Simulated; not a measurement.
**linear Te chain: one bond drawn out**

How fast does the current decay across a gap in a linear Te chain?

Main program and level: unnamed code; DFT RPBE, plane waves, PAW; relaxation of a chain's period, in the first sound run; inputs show where later runs differ.

## (1) Starting point

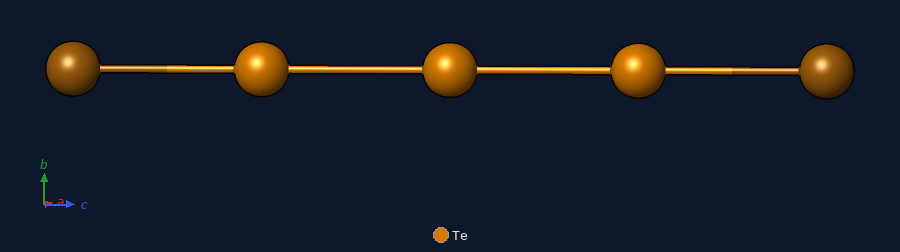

The cell as given, from the side, with the c axis across the page (tellurium orange). 1×1×2 cells are drawn. Some periodic images of atoms are drawn too.

The cell holds 1 atom: 1 Te. Its edges and angles: a = 7.500 Å, b = 7.500 Å, c = 2.567 Å, α = 90.0°, β = 90.0°, γ = 90.0°. Vacuum lies along a and b. The structure's axis is c.

Coordinates:

```cif
data_structure
_symmetry_space_group_name_H-M 'P 1'
_symmetry_Int_Tables_number 1
_cell_length_a 7.5000
_cell_length_b 7.5000
_cell_length_c 2.5668
_cell_angle_alpha 90.000
_cell_angle_beta 90.000
_cell_angle_gamma 90.000
_cell_volume 144.38
loop_
_atom_site_label
_atom_site_type_symbol
_atom_site_fract_x
_atom_site_fract_y
_atom_site_fract_z
_atom_site_occupancy
Te1 Te 0.50000 0.50000 0.00000 1
```

## (2) The relaxed wire

Band widths follow the bond lengths, so the chain is relaxed first. The atoms and the third cell vector are free; the box across stays fixed as vacuum. Moments are seeded so that a magnetic state can form if it lies lower. A Fermi-Dirac smearing is set since the result may be a metal. The pressure printed is a third of the stress's trace over the whole box, vacuum included; only the stress along the axis is relaxed.

input.yaml

```yaml
crystal:
  lattice:
    - [7.5, 0.0, 0.0]
    - [0.0, 7.5, 0.0]
    - [0.0, 0.0, 2.5668]
  atoms:
    - { symbol: Te, position: [0.5, 0.5, 0.0], spin: 0.3 }
magnetization:
  spin_polarized: true
kpoints:
  mp_grid: { grid: [1, 1, 32] }
scf:
  occupations: { method: fermi_dirac, width: 0.05 }
hamiltonian:
  xc: rpbe
relax:
  cell: { fix: [a, b, alpha, beta, gamma] }
  max_steps: 60
```

Command:

```bash
$ dft run input.yaml --threads 4 --pin off --max-ram 8192MiB --backend cpu --events-out ev --progress --plain --runs-dir out
```

Numbers of over 12 decimals in the logs are rounded to 6 here.

What it wrote:

```text
Engine: dft, x86_64-unknown-linux-gnu
Pseudopotentials: kind: paw
Pseudopotential: Te, paw, valence charge 16, recommended cutoff 420 eV (normal), Te.paw
Functional definition: RPBE
  parameter kappa = 0.804
  parameter beta = 0.066725
  exchange = rpbe_x(kappa = kappa, mu = beta*pi^2/3)
  correlation = pbe_c(beta = beta)
Crystal: 1 atoms, lattice volume = 144.383 Å³
Basis set: ecut = 420 eV, 2849 PW (Γ), exchange–correlation on 108×108×36 points (8 copies of the dense FFT grid, shifted against one another)
Bands: 13, of which v1, the nominal top of the filled ones, is band 8 counted from 1 (7 counted from 0)
Symmetry: 16 space group operations
Space group: P4/mmm (ITA 123), of the structure as read, at distance tolerance 5.2e-5 Å
Magnetic group: BNS 123.339 (UNI 999), of the structure as read, at distance tolerance 5.2e-5 Å
k-points: 17 of 32
Non-local potential: Te, projectors of the file, l = 0: 2, l = 1: 2, l = 2: 2, l = 3: 2
PAW form: soft (Blöchl's): semilocal exchange-correlation on the pseudo side does not see the compensation charge
PAW frozen core: Te, regenerated for the run's functional, and the local potential with it (the file was generated under x = pbe(κ = 0.804, μ = 0.219515), c = pbe(β = 0.066725))
PAW one-centre angular grid: Te, 590 points (default); XC on 64 Gauss nodes
Initial density: superposition of atomic densities (neutral atoms: chi_scale 0, normalization atom)
Starting moments: Σ|m| = 0.3 μB on 1 of 1 site
Initial wavefunctions: pseudopotential atomic-orbital guess
Functional: x = rpbe, c = pbe(β = 0.066725)
iter 1 solved again at ethr=1.46e-4 eV; its pass at ethr=3.10e-3 eV (dr2=2.34e-2 eV) is discarded
SCF iter   1: F=—  HF=-6988.101855 eV  |F-HF|=—  |Δ(HF+E_count)|=         —  Δρ=6.86e-3 (↑6.86e-3 ↓6.84e-3)  dr2=2.57e-2  dr2_m=5.82e-2  M=0.040 μB ∫|m|=0.041 μB  β_m=0.30  ethr=1.46e-4  ⟨swp⟩=1.5  Hψ=3731  notcnv=0
preconditioner: auto → Resta (q_TF=auto, 1.891 Å⁻¹)  ε∞=1.5  [insulator: Δε(μ)=0.302 eV  Ē_g=9.528 eV  σ=0.050 eV  W_gap=0.59  n_scr=20 (ndim 8)  ℏωp=7.0 eV  f_vac=0.655  D(μ)=0.83/eV (n_scr^D=4)  ε∞_Penn≈1.5  vacuum switching on, ρ_ref=6.6e-3 e/Å³]
spin=Collinear: Resta preconditioning applied to the charge; magnetization (m = ρ↑ − ρ↓) channel mixes plain (no charge-response kernel on spin).
SCF iter   2: F=—  HF=-6988.103182 eV  |F-HF|=—  |Δ(HF+E_count)|=   1.33e-3  Δρ=4.89e-3 (↑4.89e-3 ↓4.78e-3)  dr2=1.22e-2  dr2_m=2.90e-2  M=0.034 μB ∫|m|=0.034 μB  β_m=0.30  ethr=1.46e-4  ⟨swp⟩=2.0  Hψ=586  notcnv=0
SCF iter   3: F=—  HF=-6988.103825 eV  |F-HF|=—  |Δ(HF+E_count)|=   6.42e-4  Δρ=3.42e-3 (↑3.42e-3 ↓3.22e-3)  dr2=5.27e-4  dr2_m=1.45e-2  M=0.029 μB ∫|m|=0.029 μB  β_m=0.30  ethr=7.60e-5  ⟨swp⟩=2.4  Hψ=731  notcnv=0
SCF iter   4: F=—  HF=-6988.104962 eV  |F-HF|=—  |Δ(HF+E_count)|=   1.14e-3  Δρ=2.37e-3 (↑2.37e-3 ↓2.33e-3)  dr2=1.27e-4  dr2_m=7.25e-3  M=0.024 μB ∫|m|=0.024 μB  β_m=0.30  ethr=3.30e-6  ⟨swp⟩=2.5  Hψ=627  notcnv=0
SCF iter   5: F=—  HF=-6988.105637 eV  |F-HF|=—  |Δ(HF+E_count)|=   6.75e-4  Δρ=1.68e-3 (↑1.64e-3 ↓1.68e-3)  dr2=4.72e-6  dr2_m=3.64e-3  M=0.020 μB ∫|m|=0.020 μB  β_m=0.30  ethr=7.96e-7  ⟨swp⟩=2.6  Hψ=694  notcnv=0
SCF iter   6: F=—  HF=-6988.106002 eV  |F-HF|=—  |Δ(HF+E_count)|=   3.65e-4  Δρ=1.18e-3 (↑1.17e-3 ↓1.18e-3)  dr2=2.74e-7  dr2_m=1.84e-3  M=0.017 μB ∫|m|=0.017 μB  β_m=0.30  ethr=2.95e-8  ⟨swp⟩=2.0  Hψ=708  notcnv=0
SCF iter   7: F=—  HF=-6988.106200 eV  |F-HF|=—  |Δ(HF+E_count)|=   1.98e-4  Δρ=8.39e-4 (↑8.39e-4 ↓8.38e-4)  dr2=7.08e-8  dr2_m=9.30e-4  M=0.014 μB ∫|m|=0.014 μB  β_m=0.30  ethr=1.71e-9  ⟨swp⟩=2.6  Hψ=691  notcnv=0
Mixer restart at iter 7: flushing history
spin-set hold released at iteration 7 (site moments contracting): the magnetisation degrees of freedom join the quasi-Newton model from the next iteration; the mixer history was flushed
SCF iter   8: F=—  HF=-6988.106310 eV  |F-HF|=—  |Δ(HF+E_count)|=   1.10e-4  Δρ=5.98e-4 (↑5.98e-4 ↓5.98e-4)  dr2=3.66e-8  dr2_m=4.73e-4  M=0.012 μB ∫|m|=0.012 μB  β_m=0.65  ethr=4.43e-10  ⟨swp⟩=3.3  Hψ=820  notcnv=0
SCF iter   9: F=—  HF=-6988.106459 eV  |F-HF|=—  |Δ(HF+E_count)|=   1.50e-4  Δρ=4.62e-5 (↑4.62e-5 ↓4.61e-5)  dr2=9.14e-10  dr2_m=2.82e-6  M=0.004 μB ∫|m|=0.004 μB  β_m=0.82  ethr=2.29e-10  ⟨swp⟩=4.0  Hψ=920  notcnv=0
SCF iter  10: F=—  HF=-6988.106473 eV  |F-HF|=—  |Δ(HF+E_count)|=   1.39e-5  Δρ=2.38e-5 (↑2.38e-5 ↓2.37e-5)  dr2=4.03e-11  dr2_m=7.45e-7  M=0.002 μB ∫|m|=0.002 μB  β_m=0.91  ethr=5.71e-12  ⟨swp⟩=5.3  Hψ=1464  notcnv=0
SCF iter  11: F=—  HF=-6988.106476 eV  |F-HF|=—  |Δ(HF+E_count)|=   2.88e-6  Δρ=1.82e-6 (↑1.75e-6 ↓1.82e-6)  dr2=6.27e-11  dr2_m=4.21e-9  M=0.000 μB ∫|m|=0.000 μB  β_m=0.96  ethr=1.00e-12  ⟨swp⟩=5.3  Hψ=1497  notcnv=0
SCF iter  12: F=—  HF=-6988.106476 eV  |F-HF|=—  |Δ(HF+E_count)|=   1.94e-8  Δρ=1.79e-7 (↑1.79e-7 ↓1.68e-7)  dr2=5.26e-11  dr2_m=2.98e-11  M=0.000 μB ∫|m|=0.000 μB  β_m=0.94  ethr=1.00e-12  ⟨swp⟩=4.0  Hψ=1218  notcnv=0
SCF iter  13: F=-6988.106476 eV  HF=-6988.106476 eV  |F-HF|=1.46e-11  |Δ(HF+E_count)|=  7.64e-11  Δρ=5.09e-8 (↑4.76e-8 ↓5.09e-8)  dr2=1.07e-11  dr2_m=1.44e-12  M=0.000 μB ∫|m|=0.000 μB  ethr=1.00e-12  ⟨swp⟩=2.8  Hψ=926  notcnv=0
WARN: the starting moments were not kept: the SCF closed with an absolute magnetisation of 1.7e-6 μB, where they sum to 0.3 μB in size (1 site). That is at most 0.1 of that sum. Measured as dr2_m measures the in/out step, that magnetisation stands 3.4e-13 eV from none, at or under the dr2_threshold of 1.0e-7 eV: it is no larger than a step whose dr2_m would equal this threshold. The system may hold no moment; this SC [...]
SCF 1 converged in 13 iterations: F = -6988.106476 eV  dr2 = 1.07e-11
  greatest PAW one-centre occupation: 0.998 electrons in one spin orbital (limit 2), on the Te atom at site 0 (counted from 0), in its partial waves of l = 2
relax step   1: F+E_penalty+E_count = -6988.10647632 eV  Δ(F+E_penalty+E_count) = +0.000e0 eV  max|allowed force component| = 0.000e0 eV/Å  Δτ_max = 0.0000 Å  P = +2.639 GPa  Ω = 144.383 Å³  fix = [a, b, alpha, beta, gamma]  reactions: a +0.166, b +0.166 GPa  (13 SCF iters, dr2 threshold 1.00e-7 eV, accepted)
Crystal: 1 atoms, lattice volume = 151.421 Å³
Basis set: ecut = 420 eV, 3017 PW (Γ), exchange–correlation on 108×108×36 points (8 copies of the dense FFT grid, shifted against one another)
Initial density: handed on by an earlier stage of this run
Starting moments: Σ|m| = 0.3 μB on 1 of 1 site; this step starts from the density that it was given
Initial wavefunctions: those handed on with the density
[...]
iter 7 did not close the SCF: its close was put off for a magnetic moment that had not settled (scf_convergence_deferred on its scf_iter line)
SCF iter   7: F=-6988.337896 eV  HF=-6988.337896 eV  |F-HF|=3.55e-11  |Δ(HF+E_count)|=  4.66e-10  Δρ=1.13e-7 (↑1.13e-7 ↓1.08e-7)  dr2=9.93e-13  dr2_m=1.70e-11  M=-0.000 μB ∫|m|=0.000 μB  β_m=0.94  ethr=1.00e-12  ⟨swp⟩=1.0  Hψ=1202  notcnv=0
SCF iter   8: F=-6988.337896 eV  HF=-6988.337896 eV  |F-HF|=9.09e-13  |Δ(HF+E_count)|=  7.28e-11  Δρ=2.85e-8 (↑2.28e-8 ↓2.85e-8)  dr2=3.60e-13  dr2_m=7.95e-13  M=-0.000 μB ∫|m|=0.000 μB  ethr=1.00e-12  ⟨swp⟩=1.0  Hψ=1106  notcnv=0
the starting moments were not kept: the SCF closed with an absolute magnetisation of 2.7e-6 μB, where they sum to 0.3 μB in size (1 site). That is at most 0.1 of that sum. Measured as dr2_m measures the in/out step, that magnetisation stands 1.0e-12 eV from none, at or under the dr2_threshold of 1.0e-7 eV: it is no larger than a step whose dr2_m would equal this threshold.
SCF 3 converged in 8 iterations: F = -6988.337896 eV  dr2 = 3.60e-13
relax step   3: F+E_penalty+E_count = -6988.33789552 eV  Δ(F+E_penalty+E_count) = -2.529e-2 eV  max|allowed force component| = 0.000e0 eV/Å  Δτ_max = 0.0000 Å  P = +0.335 GPa  Ω = 154.314 Å³  energy of the carried Pulay correction = -3.851e-4 eV  fix = [a, b, alpha, beta, gamma]  reactions: a +0.169, b +0.169 GPa  (8 SCF iters, dr2 threshold 1.00e-7 eV, accepted)
[...]
relax step   4: F+E_penalty+E_count = -6988.34104517 eV  Δ(F+E_penalty+E_count) = -3.150e-3 eV  max|allowed force component| = 0.000e0 eV/Å  Δτ_max = 0.0000 Å  P = +0.116 GPa  Ω = 155.885 Å³  energy of the carried Pulay correction = -4.444e-4 eV  fix = [a, b, alpha, beta, gamma]  reactions: a +0.169, b +0.169 GPa  (7 SCF iters, dr2 threshold 1.00e-7 eV, accepted)
Basis set: ecut = 420 eV, 3089 PW (Γ), exchange–correlation on 108×108×40 points (8 copies of the dense FFT grid, shifted against one another)
Initial wavefunctions: pseudopotential atomic-orbital guess (no wavefunctions were taken with the density)
iter 1 solved again at ethr=6.89e-7 eV; its pass at ethr=3.10e-3 eV (dr2=1.10e-4 eV) is discarded
SCF iter   1: F=—  HF=-6988.340706 eV  |F-HF|=—  |Δ(HF+E_count)|=         —  Δρ=8.14e-5 (↑8.14e-5 ↓8.14e-5)  dr2=1.32e-6  dr2_m=1.16e-11  M=-0.000 μB ∫|m|=0.000 μB  β_m=0.30  ethr=6.89e-7  ⟨swp⟩=3.2  Hψ=4191  notcnv=0
preconditioner: auto → none  [insulator: Δε(μ)=0.165 eV  Ē_g=10.369 eV  σ=0.050 eV  W_gap=0.62  n_scr=12 (ndim 8)  ℏωp=7.3 eV  f_vac=0.664  D(μ)=1.28/eV (n_scr^D=8)  ε∞_Penn≈1.5]
SCF iter   2: F=—  HF=-6988.341315 eV  |F-HF|=—  |Δ(HF+E_count)|=   6.09e-4  Δρ=5.70e-5 (↑5.70e-5 ↓5.70e-5)  dr2=5.37e-7  dr2_m=8.95e-12  M=-0.000 μB ∫|m|=0.000 μB  β_m=0.55  ethr=8.27e-9  ⟨swp⟩=2.6  Hψ=760  notcnv=0
SCF iter   3: F=—  HF=-6988.341408 eV  |F-HF|=—  |Δ(HF+E_count)|=   9.24e-5  Δρ=9.23e-6 (↑9.22e-6 ↓9.23e-6)  dr2=5.13e-8  dr2_m=2.97e-12  M=-0.000 μB ∫|m|=0.000 μB  β_m=0.75  ethr=3.36e-9  ⟨swp⟩=2.9  Hψ=938  notcnv=0
SCF iter   4: F=—  HF=-6988.341432 eV  |F-HF|=—  |Δ(HF+E_count)|=   2.40e-5  Δρ=1.09e-6 (↑1.08e-6 ↓1.09e-6)  dr2=1.45e-9  dr2_m=1.02e-12  M=-0.000 μB ∫|m|=0.000 μB  β_m=0.75  ethr=3.20e-10  ⟨swp⟩=2.1  Hψ=558  notcnv=0
SCF iter   5: F=—  HF=-6988.341431 eV  |F-HF|=—  |Δ(HF+E_count)|=   1.86e-7  Δρ=1.47e-7 (↑1.47e-7 ↓1.36e-7)  dr2=2.58e-10  dr2_m=4.02e-13  M=-0.000 μB ∫|m|=0.000 μB  β_m=0.66  ethr=9.03e-12  ⟨swp⟩=3.0  Hψ=780  notcnv=0
SCF iter   6: F=—  HF=-6988.341461 eV  |F-HF|=—  |Δ(HF+E_count)|=   2.96e-5  Δρ=1.96e-7 (↑1.87e-7 ↓1.96e-7)  dr2=2.10e-10  dr2_m=2.61e-13  M=-0.000 μB ∫|m|=0.000 μB  β_m=0.67  ethr=1.61e-12  ⟨swp⟩=3.1  Hψ=844  notcnv=0
SCF iter   7: F=—  HF=-6988.341461 eV  |F-HF|=—  |Δ(HF+E_count)|=   1.64e-9  Δρ=1.28e-7 (↑1.20e-7 ↓1.28e-7)  dr2=1.22e-10  dr2_m=1.43e-13  M=-0.000 μB ∫|m|=0.000 μB  β_m=0.83  ethr=1.31e-12  ⟨swp⟩=2.0  Hψ=521  notcnv=0
SCF iter   8: F=—  HF=-6988.341461 eV  |F-HF|=—  |Δ(HF+E_count)|=  5.50e-10  Δρ=7.01e-8 (↑6.55e-8 ↓7.01e-8)  dr2=3.46e-11  dr2_m=4.18e-14  M=-0.000 μB ∫|m|=0.000 μB  β_m=0.92  ethr=1.00e-12  ⟨swp⟩=1.8  Hψ=494  notcnv=0
SCF iter   9: F=-6988.341461 eV  HF=-6988.341461 eV  |F-HF|=3.46e-11  |Δ(HF+E_count)|=  2.99e-10  Δρ=1.99e-8 (↑1.88e-8 ↓1.99e-8)  dr2=2.50e-12  dr2_m=3.47e-15  M=-0.000 μB ∫|m|=0.000 μB  ethr=1.00e-12  ⟨swp⟩=5.7  Hψ=1527  notcnv=0
the starting moments were not kept: the SCF closed with an absolute magnetisation of 2.1e-7 μB, where they sum to 0.3 μB in size (1 site). That is at most 0.1 of that sum. Measured as dr2_m measures the in/out step, that magnetisation stands 6.2e-15 eV from none, at or under the dr2_threshold of 1.0e-11 eV: it is no larger than a step whose dr2_m would equal this threshold.
SCF 5 converged in 9 iterations: F = -6988.341461 eV  dr2 = 2.50e-12
relax step   5: F+E_penalty+E_count = -6988.34146101 eV  Δ(F+E_penalty+E_count) = -4.158e-4 eV  max|allowed force component| = 0.000e0 eV/Å  Δτ_max = 0.0000 Å  P = +0.116 GPa  Ω = 155.885 Å³  fix = [a, b, alpha, beta, gamma]  reactions: a +0.168, b +0.168 GPa  stress off target by 1.26e-2 GPa on what of the cell is left free  SCF on the basis re-selected at this cell (its energy is not comparable with the rows above)  (9 SCF iters)
basis re-selected at this cell: Δ(F+E_penalty+E_count) = -4.158e-4 eV, ΔP = -0.000 GPa vs the last step (what re-selecting the basis moved, of the pressure what is left beyond the Pulay correction that the steps carried, after the strain that the cell walked since its last selection, with what the two solves' SCF thresholds leave and, on support functions, any second-order correction that the steps lacked; it is no measure of the basis error at this ecutwfc). The dense FFT grid was sized anew with the basis: this SCF ran on 54×54×20 points, the steps before it on 54×54×18, so part of this shift can come from that change (see relax.cell in the input reference). [rest of the remark cut]
SCF converged after 9 iterations
Magnetization: -0.0000 μB (8.0000 up, 8.0000 down)
Absolute magnetization: 0.0000 μB (∫|ρ↑−ρ↓|, with the PAW one-centre terms)
Spin contamination: 0.0000 ħ² per cell (⟨S²⟩ above its minimum at these occupations)
Per-site moments (μB) at R_I (Å): [(-1.0935434362594774e-7, 1.143154)]
Free energy (F): -6988.341461 eV
Harris-Foulkes:  -6988.341461 eV  (|F-HF|=3.46e-11)
Internal energy: -6988.331398 eV  (E = F + TS)
E sigma→0 (E₀):  -6988.336429 eV
Entropy (-TS):   -0.010063 eV (-10.063 meV/atom)
Fermi energy:    -2.161495 eV
--- Per-component energies (eV) ---
  E_band       = -430.925641
  E_kinetic    = 178.888242
  E_local      = -3159.723715  (includes V_loc(G=0)·N_el)
  E_nonlocal   = -311.269029
  E_hartree    = 1671.236521
  E_xc         = -123.255559
  E_vxc        = -102.165054  (∫ρ·V_xc dr)
  E_paw        = -4671.031505  (= ΣΔE_a)
  E_vpaw       = -379.129031  (= ΣTr[D̂ρ^β])
  E_aug_tail   = -0.000186  (compensation charges beyond the density's cutoff)
  E_ewald      = -573.137182
  E_core_change = -0.038984  (= ΣΔE_core)
  E_smearing   = -0.010063  (= −TS)
  E_closure    = -0.000000  (closes the sum)
  Σ components = -6988.341461   (vs F -6988.341461, Δ=0.00e0)
--- Forces (eV/Å), atoms counted from 1 ---
  atom   1  Te     0.00000000     0.00000000     0.00000000
  max |Σ_I F_I| component: 5.05e-29 eV/Å
--- Stress (GPa, compression-positive) ---
        0.168162       0.000000       0.000000
        0.000000       0.168162       0.000000
        0.000000       0.000000       0.012583
  P = ⅓ Tr σ = 0.1163 GPa (1.163 kbar)
--- Relaxed structure (4 steps of the walk, 4 accepted, 1 SCFs on fresh bases) ---
  F+E_penalty+E_count = -6988.34146101 eV   max|allowed force component| = 0.000e0 eV/Å   (the final SCF, on the basis selected at the relaxed cell)
  cell:  # Å, volume = 155.8846 Å³
    - [7.5, 0.0, 0.0]
    - [0.0, 7.5, 0.0]
    - [0.0, 0.0, 2.771282]
  atoms:
    - { symbol: Te, position: [0.5, 0.5, 0.0] }
```

Elapsed: 6.7 s, on 4 threads of Intel Xeon 6975P-C (Granite Rapids), shared host; peak memory 0.47 GiB.

The steps of the relaxation:

```csv
step,energy less that of the first step (eV),largest force component (eV/Å),pressure (GPa),volume (Å³)
1,0.0000,0.0000,2.64,144.38
2,-0.2061,0.0000,0.85,151.42
3,-0.2314,0.0000,0.34,154.31
4,-0.2346,0.0000,0.12,155.88
5*,-0.2350,0.0000,0.12,155.88
```

Relaxation steps marked * repeat the geometry before them on a plane-wave basis chosen anew for their cell, so energy and pressure can jump there.

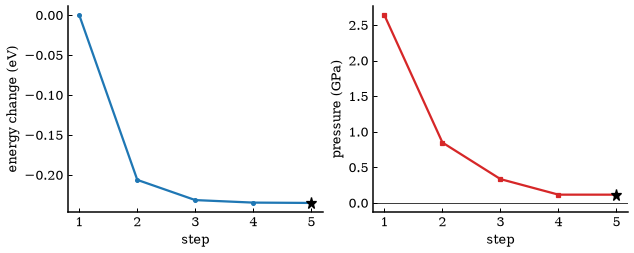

Energy and pressure along the relaxation. Stars mark steps on a basis chosen anew.

```csv
cell as run,before,after,change
c (Å),2.567,2.771,+8.0 %
```

Final coordinates:

```xyz
1
Lattice="7.5000 0.0000 0.0000 0.0000 7.5000 0.0000 0.0000 0.0000 2.7713" Properties=species:S:1:pos:R:3
Te    3.7500    3.7500    0.0000
```

Numbers from this step:

```
energy at zero smearing    : -6988.3364 eV
cell length along the wire : 2.771 Å
```

The cell's length comes to 2.771 Å with no moment.

(Continued in part 2 of 4.)

[Logs are printed without paths, hosts, clocks, repeated set-up lines and the standing remarks that a program may print on its own settings, such as how far it seeks lower states.]

[Hosts, paths, dates, database ids (printed as entryN), source tags and the programs' standing remarks are cut or masked in the printed files.]
